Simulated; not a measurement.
# WC3: which structure is lowest

2 trial structures of WC3 are relaxed, then compared.

Method: DFT PBE, scalar-relativistic, plane waves, PAW.

### Step 1. The starting structure

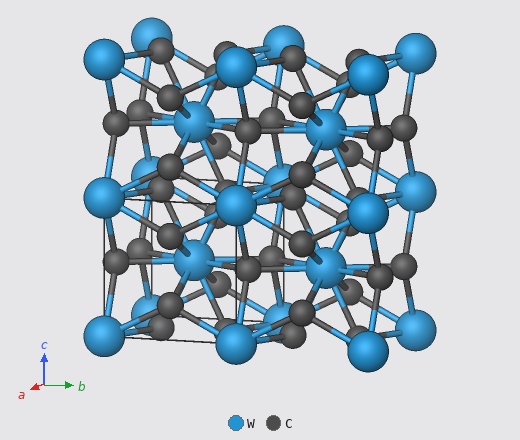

Start, viewed slightly off an axis; tungsten blue, carbon dark grey. 1×2×2 cells are drawn. Atoms on the faces are drawn again on the opposite ones.

Coordinates:

```
W C
1.0
     4.31359    0.00000    0.00000
     0.00000    4.31359    0.00000
     0.00000    0.00000    4.31359
W C
2 6
Direct
  0.00000 0.00000 0.00000
  0.50000 0.50000 0.50000
  0.00000 0.50000 0.25000
  0.00000 0.50000 0.75000
  0.25000 0.00000 0.50000
  0.75000 0.00000 0.50000
  0.50000 0.75000 0.00000
  0.50000 0.25000 0.00000
```

This is candidate A: A15 type (Pm-3n, No. 223).

### Step 2. Probe: one point at the start (candidate A)

input.yaml

```yaml
crystal:
  lattice:
    - [4.3135886318, 0.0, 0.0]
    - [0.0, 4.3135886318, 0.0]
    - [0.0, 0.0, 4.3135886318]
  atoms:
    - { symbol: W, position: [0.0, 0.0, 0.0] }
    - { symbol: W, position: [0.5, 0.5, 0.5] }
    - { symbol: C, position: [0.0, 0.5, 0.25] }
    - { symbol: C, position: [0.0, 0.5, 0.75] }
    - { symbol: C, position: [0.25, 0.0, 0.5] }
    - { symbol: C, position: [0.75, 0.0, 0.5] }
    - { symbol: C, position: [0.5, 0.75, 0.0] }
    - { symbol: C, position: [0.5, 0.25, 0.0] }
basis:
  ecutwfc: 420
kpoints:
  mp_grid: { grid: [4, 4, 4] }
hamiltonian:
  xc: pbe
scf:
  occupations: { method: gaussian, width: 0.1 }
  lower_state_search: "off"
output:
  forces: true
  stress: true
  eigenvalues: true
```

Started as:

```
> dft run input.yaml --threads 1 --pin off --max-ram 2560MiB --backend cpu --events-out ev --progress --plain --runs-dir out
```

Standard output (excerpt; [...] marks lines left out):

```text
[...]
SCF converged after 6 iterations
Free energy (F): -22256.899735 eV
[...]
E sigma→0 (E₀):  -22256.888777 eV
Entropy (-TS):   -0.021916 eV (-2.740 meV/atom)
Fermi energy:    13.760993 eV
[...]
--- Forces (eV/Å), atoms counted from 1 ---
  atom   1  W      0.00000000     0.00000000    -0.00000000
  atom   2  W      0.00000000    -0.00000000    -0.00000000
  atom   3  C      0.00000000     0.00000000    -0.00000000
  atom   4  C      0.00000000     0.00000000    -0.00000000
  atom   5  C      0.00000000    -0.00000000     0.00000000
  atom   6  C      0.00000000     0.00000000     0.00000000
  atom   7  C      0.00000000     0.00000000     0.00000000
  atom   8  C     -0.00000000     0.00000000     0.00000000
[...]
--- Stress (GPa, compression-positive) ---
      -37.833905       0.000000       0.000000
        0.000000     -37.833905       0.000000
        0.000000       0.000000     -37.833905
  P = ⅓ Tr σ = -37.8339 GPa (-378.339 kbar)
--- Band table (eV; the first three rows and the last of 10) ---
[...]
```

It took 3.5 s on 1 thread of an x86-64 CPU, shared host; peak memory 0.35 GiB.

From the probe: pressure -37.8 GPa, largest force 0.00 eV/Å, gap on this mesh none (metal). Stress or forces are large, so a loose relaxation on a coarse mesh comes first.

### Step 3. Rough relaxation on the coarse mesh (candidate A)

Changes to input.yaml since step 2:

```diff
@@ -27 +27,6 @@
   eigenvalues: true
+relax:
+  adjacent_minimum: "off"
+  f_tol: 0.04
+  max_steps: 70
+  cell: { stress_tol: 0.4 }
```

Started as:

```
> dft run input.yaml --threads 1 --pin off --max-ram 2560MiB --backend cpu --events-out ev --progress --plain --runs-dir out
```

Standard output:

```text
Warning: RAYON_NUM_THREADS=1 ignored (pool sized by the plan → 1); use --threads N
Engine: dft, x86_64-unknown-linux-gnu
Pseudopotentials: kind: paw
Pseudopotential: W, paw, valence charge 14, recommended cutoff 420 eV (normal), W.paw
Pseudopotential: C, paw, valence charge 4, recommended cutoff 420 eV (normal), C.paw
Functional definition: PBE
  parameter kappa = 0.804
  parameter beta = 0.06672455060314922
  exchange = pbe_x(kappa = kappa, mu = beta*pi^2/3)
  correlation = pbe_c(beta = beta)
Crystal: 8 atoms, lattice volume = 80.263 Å³
Basis set: ecut = 420 eV, 1551 PW (Γ), exchange–correlation on 60×60×60 points (8 copies of the dense FFT grid, shifted against one another)
Bands: 34, of which v1, the nominal top of the filled ones, is band 26 counted from 1 (25 counted from 0)
Symmetry: 48 space group operations
Space group: Pm-3n (ITA 223), of the structure as read, at distance tolerance 4.3e-5 Å
k-points: 10 of 64
Non-local potential: W, projectors of the file, l = 0: 3, l = 1: 2, l = 2: 2, l = 3: 1
Non-local potential: C, projectors of the file, l = 0: 2, l = 1: 2, l = 2: 1
PAW form: soft (Blöchl's): semilocal exchange-correlation on the pseudo side does not see the compensation charge
PAW one-centre angular grid: W, 590 points (default); XC on 64 Gauss nodes
PAW one-centre angular grid: C, 110 points (default); XC on 64 Gauss nodes
Initial density: superposition of atomic densities (neutral atoms: chi_scale 0, normalization atom), corrected by the library's trained network
Initial wavefunctions: pseudopotential atomic-orbital guess
Functional: x = pbe(κ = 0.804, μ = 0.2195149727645171), c = pbe(β = 0.06672455060314922)
SCF iter   1: F=—  HF=-22256.984445 eV  |F-HF|=—  |Δ(HF+E_count)|=         —  Δρ=2.07e-2  dr2=5.64e-1  ethr=1.77e-3  ⟨swp⟩=4.1  Hψ=1366  notcnv=0  defer=2
preconditioner: auto → Resta (q_TF=auto, 2.538 Å⁻¹)  ε∞=11.6  [insulator: Δε(μ)=0.177 eV  Ē_g=7.630 eV  σ=0.100 eV  W_gap=0.51  n_scr=26 (ndim 8)  ℏωp=24.9 eV  f_vac=0.000  D(μ)=3.68/eV (n_scr^D=26)  ε∞_Penn≈11.6]
SCF iter   2: F=—  HF=-22256.906407 eV  |F-HF|=—  |Δ(HF+E_count)|=   7.80e-2  Δρ=7.45e-3  dr2=6.25e-2  ethr=1.08e-3  ⟨swp⟩=1.9  Hψ=442  notcnv=0  defer=17
preconditioner: auto → Kerker (q_TF=auto, 2.538 Å⁻¹)  [metal: Δε(μ)=0.145 eV  Ē_g=7.660 eV  σ=0.100 eV  W_gap=0.49  n_scr=26 (ndim 8)  ℏωp=24.9 eV  f_vac=0.000  D(μ)=4.08/eV (n_scr^D=32)]
SCF iter   3: F=—  HF=-22256.899393 eV  |F-HF|=—  |Δ(HF+E_count)|=   7.01e-3  Δρ=1.75e-3  dr2=1.19e-3  ethr=1.20e-4  ⟨swp⟩=2.0  Hψ=423  notcnv=0  defer=17
SCF iter   4: F=—  HF=-22256.899752 eV  |F-HF|=—  |Δ(HF+E_count)|=   3.60e-4  Δρ=1.13e-4  dr2=5.73e-6  ethr=2.29e-6  ⟨swp⟩=2.0  Hψ=457  notcnv=0  defer=17
SCF iter   5: F=—  HF=-22256.899735 eV  |F-HF|=—  |Δ(HF+E_count)|=   1.76e-5  Δρ=2.21e-5  dr2=2.92e-7  ethr=1.10e-8  ⟨swp⟩=2.0  Hψ=567  notcnv=0  defer=17
SCF iter   6: F=-22256.899735 eV  HF=-22256.899735 eV  |F-HF|=6.77e-10  |Δ(HF+E_count)|=   4.89e-8  Δρ=2.95e-6  dr2=4.40e-9  ethr=1.92e-10  ⟨swp⟩=9.1  Hψ=1339  notcnv=0
SCF 1 converged in 6 iterations: F = -22256.899735 eV  dr2 = 4.40e-9
relax step   1: F+E_penalty+E_count = -22256.89973478 eV  Δ(F+E_penalty+E_count) = +0.000e0 eV  max|allowed force component| = 6.473e-17 eV/Å  Δτ_max = 0.0000 Å  P = -37.834 GPa  Ω = 80.263 Å³  (6 SCF iters, dr2 threshold 1.00e-7 eV, accepted)
Crystal: 8 atoms, lattice volume = 69.088 Å³
Basis set: ecut = 420 eV, 1357 PW (Γ), exchange–correlation on 60×60×60 points (8 copies of the dense FFT grid, shifted against one another)
Initial density: handed on by an earlier stage of this run
Initial wavefunctions: those handed on with the density
iter 1 solved again at ethr=3.09e-4 eV; its pass at ethr=3.10e-3 eV (dr2=1.61e-1 eV) is discarded
SCF iter   1: F=—  HF=-22258.677594 eV  |F-HF|=—  |Δ(HF+E_count)|=         —  Δρ=1.58e-2  dr2=1.60e-1  ethr=3.09e-4  ⟨swp⟩=1.3  Hψ=2021  notcnv=0
preconditioner: auto → Kerker (q_TF=auto, 2.602 Å⁻¹)  [metal: Δε(μ)=0.089 eV  Ē_g=8.745 eV  σ=0.100 eV  W_gap=0.42  n_scr=18 (ndim 8)  ℏωp=26.8 eV  f_vac=0.000  D(μ)=3.39/eV (n_scr^D=26)]
SCF iter   2: F=—  HF=-22258.649220 eV  |F-HF|=—  |Δ(HF+E_count)|=   2.84e-2  Δρ=6.08e-3  dr2=1.70e-2  ethr=3.07e-4  ⟨swp⟩=2.0  Hψ=474  notcnv=0
SCF iter   3: F=—  HF=-22258.645683 eV  |F-HF|=—  |Δ(HF+E_count)|=   3.54e-3  Δρ=2.62e-3  dr2=3.32e-3  ethr=3.27e-5  ⟨swp⟩=2.1  Hψ=601  notcnv=0
SCF iter   4: F=—  HF=-22258.645102 eV  |F-HF|=—  |Δ(HF+E_count)|=   5.81e-4  Δρ=3.91e-4  dr2=7.44e-5  ethr=6.39e-6  ⟨swp⟩=2.7  Hψ=541  notcnv=0
SCF iter   5: F=—  HF=-22258.645116 eV  |F-HF|=—  |Δ(HF+E_count)|=   1.41e-5  Δρ=5.30e-5  dr2=1.23e-6  ethr=1.43e-7  ⟨swp⟩=2.5  Hψ=602  notcnv=0
SCF iter   6: F=-22258.645116 eV  HF=-22258.645117 eV  |F-HF|=3.83e-8  |Δ(HF+E_count)|=   4.20e-7  Δρ=9.43e-6  dr2=6.67e-8  ethr=1.54e-9  ⟨swp⟩=6.4  Hψ=1434  notcnv=0
SCF 2 converged in 6 iterations: F = -22258.645116 eV  dr2 = 6.67e-8
relax step   2: F+E_penalty+E_count = -22258.64511648 eV  Δ(F+E_penalty+E_count) = -1.745e0 eV  max|allowed force component| = 3.145e-16 eV/Å  Δτ_max = 0.0000 Å  P = -6.974 GPa  Ω = 69.088 Å³  energy of the carried Pulay correction = +2.470e-2 eV  (6 SCF iters, dr2 threshold 8.00e-7 eV, accepted)
Crystal: 8 atoms, lattice volume = 66.983 Å³
iter 1 solved again at ethr=1.56e-5 eV; its pass at ethr=3.10e-3 eV (dr2=8.10e-3 eV) is discarded
SCF iter   1: F=—  HF=-22258.682838 eV  |F-HF|=—  |Δ(HF+E_count)|=         —  Δρ=3.71e-3  dr2=8.24e-3  ethr=1.56e-5  ⟨swp⟩=1.5  Hψ=1671  notcnv=0
preconditioner: auto → Kerker (q_TF=auto, 2.616 Å⁻¹)  [metal: Δε(μ)=0.107 eV  Ē_g=8.986 eV  σ=0.100 eV  W_gap=0.48  n_scr=18 (ndim 8)  ℏωp=27.2 eV  f_vac=0.000  D(μ)=3.01/eV (n_scr^D=26)]
SCF iter   2: F=—  HF=-22258.681328 eV  |F-HF|=—  |Δ(HF+E_count)|=   1.51e-3  Δρ=1.50e-3  dr2=1.03e-3  ethr=1.56e-5  ⟨swp⟩=2.2  Hψ=464  notcnv=0
SCF iter   3: F=—  HF=-22258.681095 eV  |F-HF|=—  |Δ(HF+E_count)|=   2.33e-4  Δρ=5.90e-4  dr2=1.66e-4  ethr=1.98e-6  ⟨swp⟩=2.1  Hψ=602  notcnv=0
SCF iter   4: F=—  HF=-22258.681045 eV  |F-HF|=—  |Δ(HF+E_count)|=   4.97e-5  Δρ=9.09e-5  dr2=3.73e-6  ethr=3.19e-7  ⟨swp⟩=2.6  Hψ=522  notcnv=0
SCF iter   5: F=-22258.681047 eV  HF=-22258.681047 eV  |F-HF|=9.90e-9  |Δ(HF+E_count)|=   1.35e-6  Δρ=1.28e-5  dr2=6.87e-8  ethr=1.54e-9  ⟨swp⟩=6.2  Hψ=1462  notcnv=0
SCF 3 converged in 5 iterations: F = -22258.681047 eV  dr2 = 6.87e-8
relax step   3: F+E_penalty+E_count = -22258.68104678 eV  Δ(F+E_penalty+E_count) = -3.593e-2 eV  max|allowed force component| = 2.208e-16 eV/Å  Δτ_max = 0.0000 Å  P = +2.536 GPa  Ω = 66.983 Å³  energy of the carried Pulay correction = +2.978e-2 eV  (5 SCF iters, dr2 threshold 8.00e-7 eV, accepted)
Crystal: 8 atoms, lattice volume = 67.532 Å³
iter 1 solved again at ethr=1.25e-6 eV; its pass at ethr=3.10e-3 eV (dr2=6.50e-4 eV) is discarded
SCF iter   1: F=—  HF=-22258.683995 eV  |F-HF|=—  |Δ(HF+E_count)|=         —  Δρ=9.95e-4  dr2=6.00e-4  ethr=1.25e-6  ⟨swp⟩=2.0  Hψ=1681  notcnv=0
preconditioner: auto → Kerker (q_TF=auto, 2.612 Å⁻¹)  [metal: Δε(μ)=0.106 eV  Ē_g=8.925 eV  σ=0.100 eV  W_gap=0.48  n_scr=18 (ndim 8)  ℏωp=27.1 eV  f_vac=0.000  D(μ)=3.02/eV (n_scr^D=26)]
SCF iter   2: F=—  HF=-22258.683877 eV  |F-HF|=—  |Δ(HF+E_count)|=   1.18e-4  Δρ=4.06e-4  dr2=7.66e-5  ethr=1.15e-6  ⟨swp⟩=2.2  Hψ=463  notcnv=0
SCF iter   3: F=—  HF=-22258.683859 eV  |F-HF|=—  |Δ(HF+E_count)|=   1.77e-5  Δρ=1.55e-4  dr2=1.17e-5  ethr=1.47e-7  ⟨swp⟩=2.1  Hψ=601  notcnv=0
SCF iter   4: F=-22258.683857 eV  HF=-22258.683857 eV  |F-HF|=7.52e-8  |Δ(HF+E_count)|=   2.22e-6  Δρ=2.45e-5  dr2=2.66e-7  ethr=1.54e-9  ⟨swp⟩=3.5  Hψ=1394  notcnv=0
SCF 4 converged in 4 iterations: F = -22258.683857 eV  dr2 = 2.66e-7
relax step   4: F+E_penalty+E_count = -22258.68385716 eV  Δ(F+E_penalty+E_count) = -2.810e-3 eV  max|allowed force component| = 2.228e-16 eV/Å  Δτ_max = 0.0000 Å  P = -0.095 GPa  Ω = 67.532 Å³  energy of the carried Pulay correction = +2.844e-2 eV  (4 SCF iters, dr2 threshold 8.00e-7 eV, accepted)
Initial wavefunctions: pseudopotential atomic-orbital guess (no wavefunctions were taken with the density)
iter 1 solved again at ethr=1.03e-7 eV; its pass at ethr=3.10e-3 eV (dr2=5.34e-5 eV) is discarded
SCF iter   1: F=—  HF=-22258.669294 eV  |F-HF|=—  |Δ(HF+E_count)|=         —  Δρ=5.29e-4  dr2=2.96e-5  ethr=1.03e-7  ⟨swp⟩=3.0  Hψ=2162  notcnv=0
preconditioner: auto → Kerker (q_TF=auto, 2.612 Å⁻¹)  [metal: Δε(μ)=0.106 eV  Ē_g=8.925 eV  σ=0.100 eV  W_gap=0.48  n_scr=18 (ndim 8)  ℏωp=27.1 eV  f_vac=0.000  D(μ)=3.03/eV (n_scr^D=26)]
SCF iter   2: F=—  HF=-22258.669323 eV  |F-HF|=—  |Δ(HF+E_count)|=   2.91e-5  Δρ=2.82e-4  dr2=6.81e-6  ethr=5.69e-8  ⟨swp⟩=2.3  Hψ=520  notcnv=0
SCF iter   3: F=—  HF=-22258.669325 eV  |F-HF|=—  |Δ(HF+E_count)|=   2.57e-6  Δρ=4.40e-5  dr2=3.11e-7  ethr=1.31e-8  ⟨swp⟩=2.1  Hψ=506  notcnv=0
SCF iter   4: F=—  HF=-22258.669334 eV  |F-HF|=—  |Δ(HF+E_count)|=   8.29e-6  Δρ=5.42e-6  dr2=6.35e-9  ethr=5.99e-10  ⟨swp⟩=2.0  Hψ=520  notcnv=0
SCF iter   5: F=-22258.669334 eV  HF=-22258.669334 eV  |F-HF|=3.64e-11  |Δ(HF+E_count)|=   5.41e-9  Δρ=4.50e-7  dr2=8.97e-11  ethr=9.85e-12  ⟨swp⟩=4.6  Hψ=1068  notcnv=0
SCF 5 converged in 5 iterations: F = -22258.669334 eV  dr2 = 8.97e-11
relax step   5: F+E_penalty+E_count = -22258.66933378 eV  Δ(F+E_penalty+E_count) = +1.452e-2 eV  max|allowed force component| = 2.465e-16 eV/Å  Δτ_max = 0.0000 Å  P = -0.385 GPa  Ω = 67.532 Å³  stress off target by 3.85e-1 GPa  SCF on the basis re-selected at this cell (its energy is not comparable with the rows above)  (5 SCF iters)
basis re-selected at this cell: Δ(F+E_penalty+E_count) = +1.452e-2 eV, ΔP = -0.290 GPa vs the last step (what re-selecting the basis moved, of the pressure what is left beyond the Pulay correction that the steps carried, after the strain that the cell walked since its last selection, with what the two solves' SCF thresholds leave and, on support functions, any second-order correction that the steps lacked; it is no measure of the basis error at this ecutwfc). This SCF's stress stands 3.85e-1 GPa from its target on what of the cell is left free (relax.cell.stress_tol is 4.00e-1 GPa) and its largest allowed force component is 2.46e-16 eV/Å (relax.f_tol is 4.00e-2 eV/Å): within both
SCF converged after 5 iterations
Free energy (F): -22258.669334 eV
Harris-Foulkes:  -22258.669334 eV  (|F-HF|=3.64e-11)
Internal energy: -22258.654196 eV  (E = F + TS)
E sigma→0 (E₀):  -22258.661765 eV
Entropy (-TS):   -0.015138 eV (-1.892 meV/atom)
Fermi energy:    17.156671 eV
--- Per-component energies (eV) ---
  E_band       = -80.373298
  E_kinetic    = 1406.387885
  E_local      = -1613.125357  (includes V_loc(G=0)·N_el)
  E_nonlocal   = 164.144510
  E_hartree    = 536.450112
  E_xc         = -818.354299
  E_vxc        = -830.166023  (∫ρ·V_xc dr)
  E_paw        = -17712.859607  (= ΣΔE_a)
  E_vpaw       = -280.514677  (= ΣTr[D̂ρ^β])
  E_aug_tail   = 0.000005  (compensation charges beyond the density's cutoff)
  E_ewald      = -4221.297446
  E_smearing   = -0.015138  (= −TS)
  E_closure    = -0.000000  (closes the sum)
  Σ components = -22258.669334   (vs F -22258.669334, Δ=0.00e0)
--- Forces (eV/Å), atoms counted from 1 ---
  atom   1  W      0.00000000    -0.00000000    -0.00000000
  atom   2  W     -0.00000000    -0.00000000     0.00000000
  atom   3  C     -0.00000000     0.00000000    -0.00000000
  atom   4  C      0.00000000    -0.00000000     0.00000000
  atom   5  C     -0.00000000     0.00000000    -0.00000000
  atom   6  C      0.00000000    -0.00000000     0.00000000
  atom   7  C      0.00000000     0.00000000     0.00000000
  atom   8  C     -0.00000000     0.00000000    -0.00000000
  max |Σ_I F_I| component: 2.60e-16 eV/Å
--- Stress (GPa, compression-positive) ---
       -0.385179      -0.000000       0.000000
       -0.000000      -0.385179       0.000000
        0.000000       0.000000      -0.385179
  P = ⅓ Tr σ = -0.3852 GPa (-3.852 kbar)
--- Band table (eV; the first three rows and the last of 10) ---
  k-point 0: bands = ["-56.8392", "-56.8309", "-21.1928", "-21.1928", "-21.1928", "-21.0897", "-21.0897", "-21.0897", "0.4021", "4.7902", "4.7902", "9.3717", "9.3717", "9.3717", "10.5031", "10.5031", "11.9675", "11.9885", "11.9885", "11.9885", "13.4819", "13.4819", "13.4819", "15.6317", "15.6317", "15.6317", "18.2859", "18.2859", "18.2859", "21.5872", "21.5872", "22.7741", "22.7741", "24.2531"]
  k-point 1: bands = ["-56.8379", "-56.8320", "-21.1903", "-21.1771", "-21.1771", "-21.1176", "-21.1042", "-21.1042", "0.9817", "4.2247", "5.2205", "8.2573", "9.2352", "9.2352", "9.5941", "10.8245", "10.8245", "11.0504", "12.3899", "13.4106", "14.9001", "15.3703", "15.3711", "15.3711", "15.4993", "16.3133", "16.3133", "18.3293", "18.3293", "21.7533", "22.1789", "22.1965", "22.6259", "22.6259"]
  k-point 2: bands = ["-56.8348", "-56.8348", "-21.1667", "-21.1667", "-21.1405", "-21.1405", "-21.1397", "-21.1397", "2.5126", "2.5126", "6.4761", "6.4761", "9.1244", "9.1244", "10.2128", "10.2128", "10.9993", "10.9993", "13.3061", "13.3061", "13.4954", "13.4954", "16.7247", "16.7247", "17.3584", "17.3584", "19.0409", "19.0409", "19.1924", "19.1924", "19.9715", "19.9715", "22.2403", "22.2403"]
  k-point 9: bands = ["-56.8344", "-56.8344", "-21.1633", "-21.1633", "-21.1633", "-21.1633", "-21.1633", "-21.1633", "5.4829", "5.4829", "5.4829", "5.4829", "5.4829", "5.4829", "9.8777", "9.8777", "14.1988", "14.1988", "14.1988", "14.1988", "16.1952", "16.1952", "16.1952", "16.1952", "16.1952", "16.1952", "17.5364", "17.5364", "17.5364", "17.5364", "17.5364", "17.5364", "22.7170", "22.7170"]
--- Relaxed structure (4 steps of the walk, 4 accepted, 1 SCFs on fresh bases) ---
  F+E_penalty+E_count = -22258.66933378 eV   max|allowed force component| = 2.465e-16 eV/Å   (the final SCF, on the basis selected at the relaxed cell)
  cell:  # Å, volume = 67.5316 Å³
    - [4.072262008432435, 2.6481536735324493e-33, -1.893831111980782e-33]
    - [2.7123513383453573e-33, 4.072262008432435, 2.407412430484045e-35]
    - [-1.7333369499485123e-33, 8.827178911774831e-35, 4.072262008432435]
  atoms:
    - { symbol: W, position: [-2.4009913271036963e-35, 2.055812489218026e-35, 4.6362968120222705e-36] }
    - { symbol: W, position: [0.5, 0.5, 0.5] }
    - { symbol: C, position: [7.040194908287101e-35, 0.5, 0.25] }
    - { symbol: C, position: [5.412404178047305e-35, 0.5, 0.7499999999999999] }
    - { symbol: C, position: [0.25, 5.590443789167295e-35, 0.5] }
    - { symbol: C, position: [0.7499999999999999, -2.5950181686099504e-35, 0.5] }
    - { symbol: C, position: [0.5, 0.7499999999999999, -7.455862898330452e-36] }
    - { symbol: C, position: [0.5, 0.25, 2.416978557489983e-35] }
```

It took 23 s on 1 thread of an x86-64 CPU, shared host; peak memory 0.36 GiB.

The steps of the relaxation:

| step | E - E(step 1) (eV/cell) | largest force component (eV/Å) | pressure (GPa) | volume (Å³) |
| --- | --- | --- | --- | --- |
| 1 | 0.0000 | 0.0000 | -37.83 | 80.26 |
| 2 | -1.7454 | 0.0000 | -6.97 | 69.09 |
| 3 | -1.7813 | 0.0000 | 2.54 | 66.98 |
| 4 | -1.7841 | 0.0000 | -0.09 | 67.53 |
| 5 | -1.7696 | 0.0000 | -0.39 | 67.53 |

Step 1 is the start. Step 5 repeats the geometry before it on a plane-wave basis chosen anew for that cell, so its energy need not be comparable with the rows above.

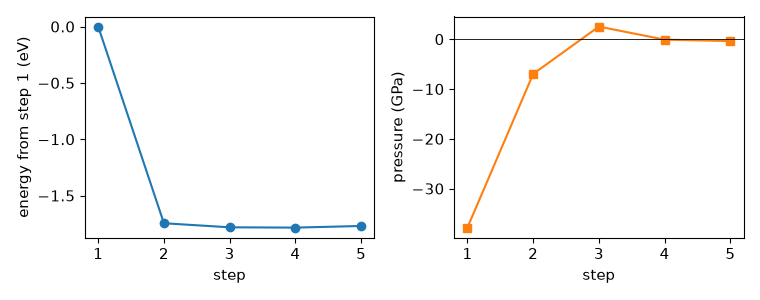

Energy and pressure along the relaxation.

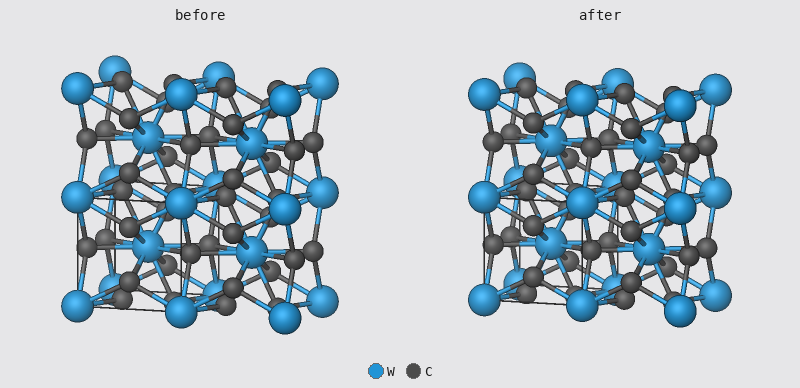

Before and after, at one scale.

|  | before | after | change |
| --- | --- | --- | --- |
| a (Å) | 4.314 | 4.072 | -5.6 % |
| b (Å) | 4.314 | 4.072 | -5.6 % |
| c (Å) | 4.314 | 4.072 | -5.6 % |
| volume (Å³/atom) | 10.03 | 8.44 | -15.9 % |
| shortest distance (Å) | 2.157 | 2.036 | -5.6 % |
| space group (0.01 Å) | Pm-3n | Pm-3n | same |

The run keeps the 48 symmetry operations of the start, so it could not have lowered the symmetry.

[end of part 1 of 4]
